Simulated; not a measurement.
Molecular dynamics, with input and output: C$_{2}$H$_{5}$NSi (part 1 of 5)

- system: C$_{2}$H$_{5}$NSi
- method: RKS revPBE/def2-SVP

It belongs to a series of runs on one base structure; here: dynamics from the highest image of the converged band.

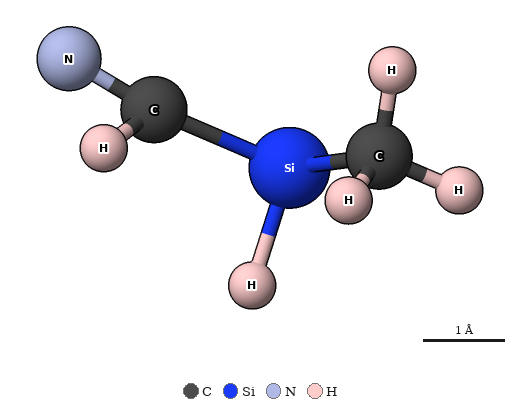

*The input geometry (ball-and-stick view, seen at a tilt).*

Bond lengths as drawn: C–H 1.11 to 1.19 Å, C–N 1.23 Å, C–Si 1.91 to 1.94 Å and H–Si 1.53 Å.

**The input**
```yaml
crystal:
  periodic: [false, false, false]
  atoms:
    - { symbol: C, position_ang: [-1.150351, 0.68094, -0.447405] }
    - { symbol: Si, position_ang: [0.00148, -0.842609, -0.764669] }
    - { symbol: C, position_ang: [0.99213, -0.999973, 0.862887] }
    - { symbol: "N", position_ang: [1.53641, -1.360611, 1.910107] }
    - { symbol: H, position_ang: [-1.871294, 0.470393, 0.368727] }
    - { symbol: H, position_ang: [-1.742798, 0.836961, -1.374139] }
    - { symbol: H, position_ang: [-0.617894, 1.627616, -0.225871] }
    - { symbol: H, position_ang: [1.160684, -0.29086, -1.593218] }
    - { symbol: H, position_ang: [1.691622, -0.121857, 1.263583] }
basis:
  gaussian: { orbitals: def2-SVP }
hamiltonian:
  xc: revpbe
md:
  timestep: 0.5
  n_steps: 200
  ensemble: nve
  temperature: 300.0
  initial_velocities: maxwell_boltzmann
  seed: 12725
```

Run as:
```bash
dft run input.yaml --threads 2 --pin off --max-ram 3072MiB --backend cpu --events-out ev --progress --plain --runs-dir out
```

**The program's output**
```
Engine: dft, x86_64-unknown-linux-gnu
Functional definition: revPBE
  parameter kappa = 1.245
  parameter beta = 0.06672455060314922
  exchange = pbe_x(kappa = kappa, mu = beta*pi^2/3)
  correlation = pbe_c(beta = beta)
974 factors; their error is unknown
mean field evaluation 1: about -11499.9735 eV, gradient 6.7e1 eV
mean field evaluation 2: about -11458.7696 eV, gradient 1.3e2 eV
mean field evaluation 4: about -11509.8429 eV, gradient 2.4e1 eV
mean field evaluation 8: about -11511.7770 eV, gradient 1.8e-1 eV
mean field evaluation 16: about -11511.7149 eV, gradient 1.1e-3 eV
mean field -11511.71491480 eV, -423.0477201983 hartree, gradient 3.5e-5 eV, S^2 0.000000; 0 other end points of the search recorded, 0 dependent functions left out
the calculation of the forces begins
reference -11511.71495412 eV, -423.0477216433 hartree; 19, 19 occupied and 66, 66 virtual orbitals, 974 factors
md step     0: t =     0.00 fs  T =   300.0 K  F+E_penalty+E_count = -11511.71491480 eV  E_kin = 0.271446 eV  conserved = -11511.44346880 eV  (31 SCF iters)
these checks for a lower state are left out or cut short: starts, cluster_reference, orbital_swaps, neighbouring_geometries, increment
974 factors; their error is unknown
mean field -11511.70779473 eV, -423.0474585404 hartree, gradient 1.2e-5 eV, S^2 0.000000; 0 other end points of the search recorded, 0 dependent functions left out
the calculation of the forces begins
reference -11511.70783402 eV, -423.0474599846 hartree; 19, 19 occupied and 66, 66 virtual orbitals, 974 factors
md step     1: t =     0.50 fs  T =   292.3 K  F+E_penalty+E_count = -11511.70779473 eV  E_kin = 0.264461 eV  conserved = -11511.44333422 eV  (32 SCF iters)
[... from here on the SCF iterations and repeated set-up lines of each step are left out, up to the last step ...]
md step     2: t =     1.00 fs  T =   271.1 K  F+E_penalty+E_count = -11511.68830064 eV  E_kin = 0.245262 eV  conserved = -11511.44303903 eV  (32 SCF iters)
md step     3: t =     1.50 fs  T =   241.3 K  F+E_penalty+E_count = -11511.66098445 eV  E_kin = 0.218314 eV  conserved = -11511.44267020 eV  (32 SCF iters)
md step     4: t =     2.00 fs  T =   209.2 K  F+E_penalty+E_count = -11511.63162296 eV  E_kin = 0.189308 eV  conserved = -11511.44231508 eV  (32 SCF iters)
md step     5: t =     2.50 fs  T =   181.0 K  F+E_penalty+E_count = -11511.60582014 eV  E_kin = 0.163774 eV  conserved = -11511.44204657 eV  (33 SCF iters)
md step     6: t =     3.00 fs  T =   161.3 K  F+E_penalty+E_count = -11511.58783286 eV  E_kin = 0.145920 eV  conserved = -11511.44191275 eV  (33 SCF iters)
md step     7: t =     3.50 fs  T =   152.4 K  F+E_penalty+E_count = -11511.57979332 eV  E_kin = 0.137862 eV  conserved = -11511.44193137 eV  (32 SCF iters)
md step     8: t =     4.00 fs  T =   154.0 K  F+E_penalty+E_count = -11511.58141682 eV  E_kin = 0.139326 eV  conserved = -11511.44209065 eV  (32 SCF iters)
md step     9: t =     4.50 fs  T =   163.4 K  F+E_penalty+E_count = -11511.59020149 eV  E_kin = 0.147851 eV  conserved = -11511.44235070 eV  (32 SCF iters)
md step    10: t =     5.00 fs  T =   176.2 K  F+E_penalty+E_count = -11511.60208242 eV  E_kin = 0.159434 eV  conserved = -11511.44264798 eV  (32 SCF iters)
md step    11: t =     5.50 fs  T =   187.4 K  F+E_penalty+E_count = -11511.61246101 eV  E_kin = 0.169559 eV  conserved = -11511.44290238 eV  (32 SCF iters)
md step    12: t =     6.00 fs  T =   192.8 K  F+E_penalty+E_count = -11511.61747996 eV  E_kin = 0.174448 eV  conserved = -11511.44303147 eV  (32 SCF iters)
md step    13: t =     6.50 fs  T =   190.4 K  F+E_penalty+E_count = -11511.61529643 eV  E_kin = 0.172319 eV  conserved = -11511.44297704 eV  (32 SCF iters)
md step    14: t =     7.00 fs  T =   181.5 K  F+E_penalty+E_count = -11511.60693211 eV  E_kin = 0.164191 eV  conserved = -11511.44274070 eV  (33 SCF iters)
md step    15: t =     7.50 fs  T =   169.9 K  F+E_penalty+E_count = -11511.59617848 eV  E_kin = 0.153773 eV  conserved = -11511.44240525 eV  (33 SCF iters)
md step    16: t =     8.00 fs  T =   161.5 K  F+E_penalty+E_count = -11511.58826173 eV  E_kin = 0.146144 eV  conserved = -11511.44211766 eV  (33 SCF iters)
md step    17: t =     8.50 fs  T =   160.9 K  F+E_penalty+E_count = -11511.58759464 eV  E_kin = 0.145578 eV  conserved = -11511.44201684 eV  (33 SCF iters)
md step    18: t =     9.00 fs  T =   169.7 K  F+E_penalty+E_count = -11511.59568874 eV  E_kin = 0.153537 eV  conserved = -11511.44215179 eV  (33 SCF iters)
md step    19: t =     9.50 fs  T =   185.7 K  F+E_penalty+E_count = -11511.61043481 eV  E_kin = 0.167986 eV  conserved = -11511.44244928 eV  (31 SCF iters)
md step    20: t =    10.00 fs  T =   203.8 K  F+E_penalty+E_count = -11511.62720271 eV  E_kin = 0.184441 eV  conserved = -11511.44276175 eV  (32 SCF iters)
md step    21: t =    10.50 fs  T =   219.0 K  F+E_penalty+E_count = -11511.64107725 eV  E_kin = 0.198126 eV  conserved = -11511.44295139 eV  (34 SCF iters)
md step    22: t =    11.00 fs  T =   227.7 K  F+E_penalty+E_count = -11511.64899139 eV  E_kin = 0.206042 eV  conserved = -11511.44294942 eV  (34 SCF iters)
md step    23: t =    11.50 fs  T =   230.0 K  F+E_penalty+E_count = -11511.65083427 eV  E_kin = 0.208066 eV  conserved = -11511.44276822 eV  (33 SCF iters)
md step    24: t =    12.00 fs  T =   228.6 K  F+E_penalty+E_count = -11511.64931735 eV  E_kin = 0.206840 eV  conserved = -11511.44247724 eV  (33 SCF iters)
md step    25: t =    12.50 fs  T =   228.5 K  F+E_penalty+E_count = -11511.64893206 eV  E_kin = 0.206764 eV  conserved = -11511.44216796 eV  (33 SCF iters)
md step    26: t =    13.00 fs  T =   235.0 K  F+E_penalty+E_count = -11511.65452809 eV  E_kin = 0.212604 eV  conserved = -11511.44192400 eV  (33 SCF iters)
md step    27: t =    13.50 fs  T =   252.2 K  F+E_penalty+E_count = -11511.66998941 eV  E_kin = 0.228188 eV  conserved = -11511.44180159 eV  (34 SCF iters)
md step    28: t =    14.00 fs  T =   282.4 K  F+E_penalty+E_count = -11511.69732820 eV  E_kin = 0.255506 eV  conserved = -11511.44182180 eV  (34 SCF iters)
md step    29: t =    14.50 fs  T =   325.3 K  F+E_penalty+E_count = -11511.73632723 eV  E_kin = 0.294352 eV  conserved = -11511.44197487 eV  (33 SCF iters)
md step    30: t =    15.00 fs  T =   378.5 K  F+E_penalty+E_count = -11511.78468633 eV  E_kin = 0.342458 eV  conserved = -11511.44222861 eV  (33 SCF iters)
md step    31: t =    15.50 fs  T =   437.7 K  F+E_penalty+E_count = -11511.83854117 eV  E_kin = 0.396004 eV  conserved = -11511.44253707 eV  (34 SCF iters)
md step    32: t =    16.00 fs  T =   497.8 K  F+E_penalty+E_count = -11511.89322262 eV  E_kin = 0.450379 eV  conserved = -11511.44284411 eV  (33 SCF iters)
md step    33: t =    16.50 fs  T =   553.8 K  F+E_penalty+E_count = -11511.94418331 eV  E_kin = 0.501098 eV  conserved = -11511.44308563 eV  (33 SCF iters)
md step    34: t =    17.00 fs  T =   602.1 K  F+E_penalty+E_count = -11511.98802962 eV  E_kin = 0.544832 eV  conserved = -11511.44319735 eV  (33 SCF iters)
md step    35: t =    17.50 fs  T =   641.4 K  F+E_penalty+E_count = -11512.02350397 eV  E_kin = 0.580367 eV  conserved = -11511.44313741 eV  (33 SCF iters)
md step    36: t =    18.00 fs  T =   673.2 K  F+E_penalty+E_count = -11512.05207239 eV  E_kin = 0.609155 eV  conserved = -11511.44291768 eV  (33 SCF iters)
md step    37: t =    18.50 fs  T =   701.8 K  F+E_penalty+E_count = -11512.07766080 eV  E_kin = 0.635037 eV  conserved = -11511.44262337 eV  (33 SCF iters)
md step    38: t =    19.00 fs  T =   732.6 K  F+E_penalty+E_count = -11512.10527928 eV  E_kin = 0.662885 eV  conserved = -11511.44239464 eV  (32 SCF iters)
md step    39: t =    19.50 fs  T =   769.8 K  F+E_penalty+E_count = -11512.13885558 eV  E_kin = 0.696493 eV  conserved = -11511.44236213 eV  (33 SCF iters)
md step    40: t =    20.00 fs  T =   814.2 K  F+E_penalty+E_count = -11512.17925447 eV  E_kin = 0.736682 eV  conserved = -11511.44257272 eV  (33 SCF iters)
md step    41: t =    20.50 fs  T =   862.7 K  F+E_penalty+E_count = -11512.22357683 eV  E_kin = 0.780617 eV  conserved = -11511.44295982 eV  (34 SCF iters)
md step    42: t =    21.00 fs  T =   909.3 K  F+E_penalty+E_count = -11512.26615793 eV  E_kin = 0.822774 eV  conserved = -11511.44338390 eV  (33 SCF iters)
md step    43: t =    21.50 fs  T =   947.1 K  F+E_penalty+E_count = -11512.30067572 eV  E_kin = 0.856967 eV  conserved = -11511.44370899 eV  (33 SCF iters)
md step    44: t =    22.00 fs  T =   970.8 K  F+E_penalty+E_count = -11512.32223810 eV  E_kin = 0.878376 eV  conserved = -11511.44386255 eV  (34 SCF iters)
md step    45: t =    22.50 fs  T =   977.8 K  F+E_penalty+E_count = -11512.32854214 eV  E_kin = 0.884692 eV  conserved = -11511.44385025 eV  (33 SCF iters)
md step    46: t =    23.00 fs  T =   968.3 K  F+E_penalty+E_count = -11512.31984794 eV  E_kin = 0.876115 eV  conserved = -11511.44373339 eV  (34 SCF iters)
md step    47: t =    23.50 fs  T =   944.4 K  F+E_penalty+E_count = -11512.29807969 eV  E_kin = 0.854488 eV  conserved = -11511.44359184 eV  (33 SCF iters)
md step    48: t =    24.00 fs  T =   908.6 K  F+E_penalty+E_count = -11512.26562287 eV  E_kin = 0.822137 eV  conserved = -11511.44348614 eV  (32 SCF iters)
md step    49: t =    24.50 fs  T =   863.1 K  F+E_penalty+E_count = -11512.22437238 eV  E_kin = 0.780931 eV  conserved = -11511.44344179 eV  (33 SCF iters)
md step    50: t =    25.00 fs  T =   808.9 K  F+E_penalty+E_count = -11512.17532698 eV  E_kin = 0.731880 eV  conserved = -11511.44344684 eV  (31 SCF iters)
md step    51: t =    25.50 fs  T =   746.3 K  F+E_penalty+E_count = -11512.11875925 eV  E_kin = 0.675296 eV  conserved = -11511.44346341 eV  (31 SCF iters)
md step    52: t =    26.00 fs  T =   675.6 K  F+E_penalty+E_count = -11512.05477936 eV  E_kin = 0.611333 eV  conserved = -11511.44344614 eV  (31 SCF iters)
md step    53: t =    26.50 fs  T =   597.6 K  F+E_penalty+E_count = -11511.98403174 eV  E_kin = 0.540677 eV  conserved = -11511.44335434 eV  (32 SCF iters)
md step    54: t =    27.00 fs  T =   514.1 K  F+E_penalty+E_count = -11511.90832975 eV  E_kin = 0.465173 eV  conserved = -11511.44315712 eV  (32 SCF iters)
md step    55: t =    27.50 fs  T =   429.1 K  F+E_penalty+E_count = -11511.83112432 eV  E_kin = 0.388284 eV  conserved = -11511.44284007 eV  (32 SCF iters)
md step    56: t =    28.00 fs  T =   348.5 K  F+E_penalty+E_count = -11511.75771625 eV  E_kin = 0.315304 eV  conserved = -11511.44241191 eV  (32 SCF iters)
md step    57: t =    28.50 fs  T =   279.8 K  F+E_penalty+E_count = -11511.69509212 eV  E_kin = 0.253175 eV  conserved = -11511.44191695 eV  (33 SCF iters)
md step    58: t =    29.00 fs  T =   231.8 K  F+E_penalty+E_count = -11511.65120312 eV  E_kin = 0.209759 eV  conserved = -11511.44144422 eV  (31 SCF iters)
md step    59: t =    29.50 fs  T =   212.7 K  F+E_penalty+E_count = -11511.63355831 eV  E_kin = 0.192438 eV  conserved = -11511.44112043 eV  (32 SCF iters)
md step    60: t =    30.00 fs  T =   227.9 K  F+E_penalty+E_count = -11511.64725529 eV  E_kin = 0.206181 eV  conserved = -11511.44107430 eV  (32 SCF iters)
md step    61: t =    30.50 fs  T =   278.1 K  F+E_penalty+E_count = -11511.69300640 eV  E_kin = 0.251631 eV  conserved = -11511.44137574 eV  (32 SCF iters)
md step    62: t =    31.00 fs  T =   358.2 K  F+E_penalty+E_count = -11511.76607492 eV  E_kin = 0.324091 eV  conserved = -11511.44198389 eV  (32 SCF iters)
md step    63: t =    31.50 fs  T =   457.7 K  F+E_penalty+E_count = -11511.85689170 eV  E_kin = 0.414145 eV  conserved = -11511.44274698 eV  (32 SCF iters)
md step    64: t =    32.00 fs  T =   563.5 K  F+E_penalty+E_count = -11511.95335773 eV  E_kin = 0.509894 eV  conserved = -11511.44346339 eV  (32 SCF iters)
md step    65: t =    32.50 fs  T =   663.1 K  F+E_penalty+E_count = -11512.04393887 eV  E_kin = 0.599974 eV  conserved = -11511.44396459 eV  (31 SCF iters)
md step    66: t =    33.00 fs  T =   747.3 K  F+E_penalty+E_count = -11512.12030436 eV  E_kin = 0.676132 eV  conserved = -11511.44417246 eV  (32 SCF iters)
md step    67: t =    33.50 fs  T =   811.8 K  F+E_penalty+E_count = -11512.17861770 eV  E_kin = 0.734509 eV  conserved = -11511.44410872 eV  (34 SCF iters)
md step    68: t =    34.00 fs  T =   857.0 K  F+E_penalty+E_count = -11512.21929551 eV  E_kin = 0.775431 eV  conserved = -11511.44386437 eV  (34 SCF iters)
md step    69: t =    34.50 fs  T =   886.5 K  F+E_penalty+E_count = -11512.24565784 eV  E_kin = 0.802102 eV  conserved = -11511.44355594 eV  (34 SCF iters)
md step    70: t =    35.00 fs  T =   905.0 K  F+E_penalty+E_count = -11512.26215885 eV  E_kin = 0.818878 eV  conserved = -11511.44328060 eV  (34 SCF iters)
md step    71: t =    35.50 fs  T =   917.0 K  F+E_penalty+E_count = -11512.27285883 eV  E_kin = 0.829765 eV  conserved = -11511.44309399 eV  (33 SCF iters)
md step    72: t =    36.00 fs  T =   925.6 K  F+E_penalty+E_count = -11512.28050421 eV  E_kin = 0.837492 eV  conserved = -11511.44301177 eV  (33 SCF iters)
md step    73: t =    36.50 fs  T =   931.9 K  F+E_penalty+E_count = -11512.28623256 eV  E_kin = 0.843209 eV  conserved = -11511.44302318 eV  (33 SCF iters)
md step    74: t =    37.00 fs  T =   935.6 K  F+E_penalty+E_count = -11512.28969994 eV  E_kin = 0.846593 eV  conserved = -11511.44310682 eV  (33 SCF iters)
md step    75: t =    37.50 fs  T =   935.2 K  F+E_penalty+E_count = -11512.28940558 eV  E_kin = 0.846169 eV  conserved = -11511.44323633 eV  (34 SCF iters)
md step    76: t =    38.00 fs  T =   928.1 K  F+E_penalty+E_count = -11512.28311786 eV  E_kin = 0.839740 eV  conserved = -11511.44337806 eV  (33 SCF iters)
md step    77: t =    38.50 fs  T =   911.7 K  F+E_penalty+E_count = -11512.26842132 eV  E_kin = 0.824933 eV  conserved = -11511.44348824 eV  (32 SCF iters)
md step    78: t =    39.00 fs  T =   884.0 K  F+E_penalty+E_count = -11512.24341569 eV  E_kin = 0.799901 eV  conserved = -11511.44351516 eV  (33 SCF iters)
md step    79: t =    39.50 fs  T =   844.4 K  F+E_penalty+E_count = -11512.20749254 eV  E_kin = 0.764073 eV  conserved = -11511.44341964 eV  (33 SCF iters)
md step    80: t =    40.00 fs  T =   794.3 K  F+E_penalty+E_count = -11512.16191335 eV  E_kin = 0.718716 eV  conserved = -11511.44319755 eV  (33 SCF iters)
md step    81: t =    40.50 fs  T =   737.1 K  F+E_penalty+E_count = -11512.10983026 eV  E_kin = 0.666931 eV  conserved = -11511.44289919 eV  (33 SCF iters)
md step    82: t =    41.00 fs  T =   677.4 K  F+E_penalty+E_count = -11512.05550582 eV  E_kin = 0.612889 eV  conserved = -11511.44261710 eV  (33 SCF iters)
md step    83: t =    41.50 fs  T =   619.4 K  F+E_penalty+E_count = -11512.00291276 eV  E_kin = 0.560467 eV  conserved = -11511.44244548 eV  (33 SCF iters)
md step    84: t =    42.00 fs  T =   565.8 K  F+E_penalty+E_count = -11511.95434800 eV  E_kin = 0.511922 eV  conserved = -11511.44242608 eV  (33 SCF iters)
md step    85: t =    42.50 fs  T =   516.5 K  F+E_penalty+E_count = -11511.90983973 eV  E_kin = 0.467317 eV  conserved = -11511.44252300 eV  (33 SCF iters)
md step    86: t =    43.00 fs  T =   469.8 K  F+E_penalty+E_count = -11511.86770470 eV  E_kin = 0.425059 eV  conserved = -11511.44264544 eV  (34 SCF iters)
md step    87: t =    43.50 fs  T =   423.5 K  F+E_penalty+E_count = -11511.82592011 eV  E_kin = 0.383219 eV  conserved = -11511.44270097 eV  (33 SCF iters)
md step    88: t =    44.00 fs  T =   376.7 K  F+E_penalty+E_count = -11511.78352060 eV  E_kin = 0.340877 eV  conserved = -11511.44264397 eV  (34 SCF iters)
md step    89: t =    44.50 fs  T =   330.2 K  F+E_penalty+E_count = -11511.74129072 eV  E_kin = 0.298797 eV  conserved = -11511.44249342 eV  (33 SCF iters)
md step    90: t =    45.00 fs  T =   286.4 K  F+E_penalty+E_count = -11511.70148278 eV  E_kin = 0.259169 eV  conserved = -11511.44231395 eV  (34 SCF iters)
md step    91: t =    45.50 fs  T =   248.3 K  F+E_penalty+E_count = -11511.66683955 eV  E_kin = 0.224664 eV  conserved = -11511.44217512 eV  (34 SCF iters)
md step    92: t =    46.00 fs  T =   218.2 K  F+E_penalty+E_count = -11511.63952710 eV  E_kin = 0.197412 eV  conserved = -11511.44211551 eV  (34 SCF iters)
md step    93: t =    46.50 fs  T =   197.1 K  F+E_penalty+E_count = -11511.62051636 eV  E_kin = 0.178383 eV  conserved = -11511.44213301 eV  (34 SCF iters)
md step    94: t =    47.00 fs  T =   185.0 K  F+E_penalty+E_count = -11511.60957427 eV  E_kin = 0.167373 eV  conserved = -11511.44220106 eV  (33 SCF iters)
md step    95: t =    47.50 fs  T =   180.5 K  F+E_penalty+E_count = -11511.60564075 eV  E_kin = 0.163348 eV  conserved = -11511.44229276 eV  (34 SCF iters)
md step    96: t =    48.00 fs  T =   182.2 K  F+E_penalty+E_count = -11511.60724229 eV  E_kin = 0.164849 eV  conserved = -11511.44239364 eV  (34 SCF iters)
md step    97: t =    48.50 fs  T =   188.2 K  F+E_penalty+E_count = -11511.61274447 eV  E_kin = 0.170246 eV  conserved = -11511.44249806 eV  (56 SCF iters)
md step    98: t =    49.00 fs  T =   196.6 K  F+E_penalty+E_count = -11511.62048054 eV  E_kin = 0.177883 eV  conserved = -11511.44259764 eV  (34 SCF iters)
md step    99: t =    49.50 fs  T =   205.8 K  F+E_penalty+E_count = -11511.62891781 eV  E_kin = 0.186246 eV  conserved = -11511.44267139 eV  (34 SCF iters)
md step   100: t =    50.00 fs  T =   214.7 K  F+E_penalty+E_count = -11511.63698758 eV  E_kin = 0.194298 eV  conserved = -11511.44268927 eV  (35 SCF iters)
md step   101: t =    50.50 fs  T =   223.1 K  F+E_penalty+E_count = -11511.64453309 eV  E_kin = 0.201907 eV  conserved = -11511.44262598 eV  (34 SCF iters)
md step   102: t =    51.00 fs  T =   232.3 K  F+E_penalty+E_count = -11511.65265681 eV  E_kin = 0.210173 eV  conserved = -11511.44248353 eV  (34 SCF iters)
md step   103: t =    51.50 fs  T =   244.6 K  F+E_penalty+E_count = -11511.66365526 eV  E_kin = 0.221353 eV  conserved = -11511.44230258 eV  (34 SCF iters)
md step   104: t =    52.00 fs  T =   263.3 K  F+E_penalty+E_count = -11511.68036921 eV  E_kin = 0.238215 eV  conserved = -11511.44215434 eV  (34 SCF iters)
md step   105: t =    52.50 fs  T =   290.7 K  F+E_penalty+E_count = -11511.70509880 eV  E_kin = 0.262992 eV  conserved = -11511.44210726 eV  (34 SCF iters)
md step   106: t =    53.00 fs  T =   327.6 K  F+E_penalty+E_count = -11511.73858264 eV  E_kin = 0.296394 eV  conserved = -11511.44218845 eV  (34 SCF iters)
md step   107: t =    53.50 fs  T =   372.7 K  F+E_penalty+E_count = -11511.77960352 eV  E_kin = 0.337236 eV  conserved = -11511.44236763 eV  (34 SCF iters)
md step   108: t =    54.00 fs  T =   423.2 K  F+E_penalty+E_count = -11511.82545350 eV  E_kin = 0.382878 eV  conserved = -11511.44257568 eV  (33 SCF iters)
md step   109: t =    54.50 fs  T =   475.5 K  F+E_penalty+E_count = -11511.87298543 eV  E_kin = 0.430242 eV  conserved = -11511.44274366 eV  (34 SCF iters)
md step   110: t =    55.00 fs  T =   527.0 K  F+E_penalty+E_count = -11511.91966516 eV  E_kin = 0.476827 eV  conserved = -11511.44283837 eV  (33 SCF iters)
md step   111: t =    55.50 fs  T =   576.1 K  F+E_penalty+E_count = -11511.96409498 eV  E_kin = 0.521222 eV  conserved = -11511.44287320 eV  (33 SCF iters)
md step   112: t =    56.00 fs  T =   622.2 K  F+E_penalty+E_count = -11512.00583877 eV  E_kin = 0.562949 eV  conserved = -11511.44288944 eV  (34 SCF iters)
md step   113: t =    56.50 fs  T =   665.2 K  F+E_penalty+E_count = -11512.04480963 eV  E_kin = 0.601885 eV  conserved = -11511.44292443 eV  (33 SCF iters)
md step   114: t =    57.00 fs  T =   704.8 K  F+E_penalty+E_count = -11512.08070380 eV  E_kin = 0.637717 eV  conserved = -11511.44298676 eV  (33 SCF iters)
md step   115: t =    57.50 fs  T =   740.3 K  F+E_penalty+E_count = -11512.11284972 eV  E_kin = 0.669794 eV  conserved = -11511.44305578 eV  (33 SCF iters)
```

Timing: the revPBE/def2-SVP dynamics run behind this (9 atoms in its input) took 2.7 min on 2 threads of AMD EPYC 7R43 (Zen 3), with a peak memory of 0.13 GiB. The host was shared, so the time is rough. The program was a development build.
